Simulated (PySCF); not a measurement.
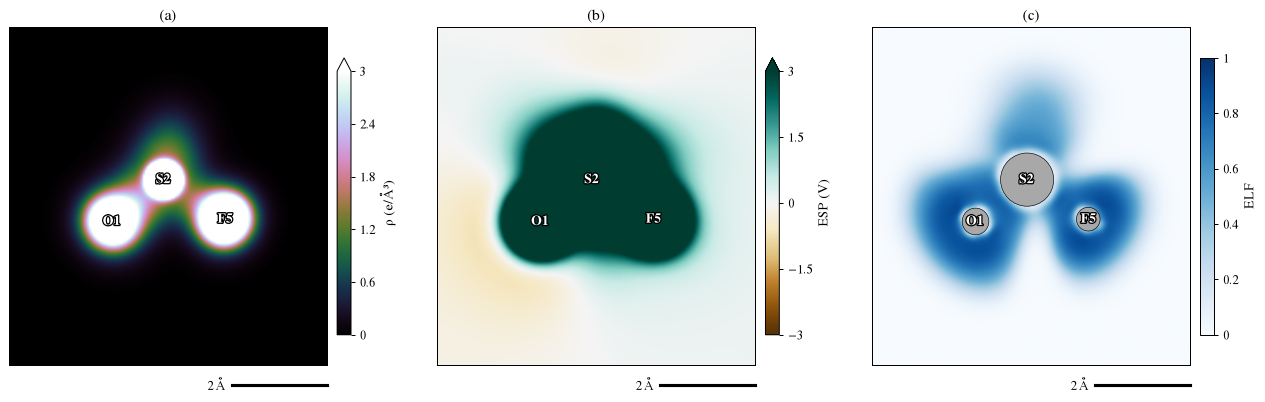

The picture shows: F$_{2}$O$_{2}$S. (a) total electron density; (b) molecular electrostatic potential; (c) ELF on the plane of atoms O1, S2 and F5. Grey discs cover the atomic cores in the ELF map.

Geometry: PBE0-D3(BJ)/def2-TZVP.

The calculation used PySCF 2.14.0, PBE0/pcSseg-2, SCF density, gas phase, non-relativistic.

```json
{"atom": "O", "x (Å)": "0.8398", "y (Å)": "-0.5350", "z (Å)": "-1.1127"}
{"atom": "S", "x (Å)": "0.1366", "y (Å)": "-0.0852", "z (Å)": "0.0164"}
{"atom": "O", "x (Å)": "0.5325", "y (Å)": "-0.2991", "z (Å)": "1.3465"}
{"atom": "F", "x (Å)": "-1.3300", "y (Å)": "-0.5316", "z (Å)": "-0.1237"}
{"atom": "F", "x (Å)": "-0.1460", "y (Å)": "1.4169", "z (Å)": "-0.1645"}
```

**What does the map show?**

Atoms in the plane: O, S and F.
S–O (1.40 Å): ρ is about 2.6 e/Å³ halfway; the ELF peaks at about 0.80 between the atoms (a polar covalent bond).
S–F (1.54 Å): ρ is about 1.8 e/Å³ halfway; the ELF peaks at about 0.80 between the atoms; a polar covalent bond.
The ELF also peaks beside O1 and F5, away from the bonds: lone-pair regions.
Outside the dense part of the molecule the potential is most negative (−0.7 V) near O1.

Cost: the PBE0/pcSseg-2 NMR shielding run behind this (5 atoms in its input) needed 12 s on 2 threads of Intel Xeon Platinum 8259CL, with a peak memory of 0.98 GiB. The host was shared with other jobs, which can slow a run.
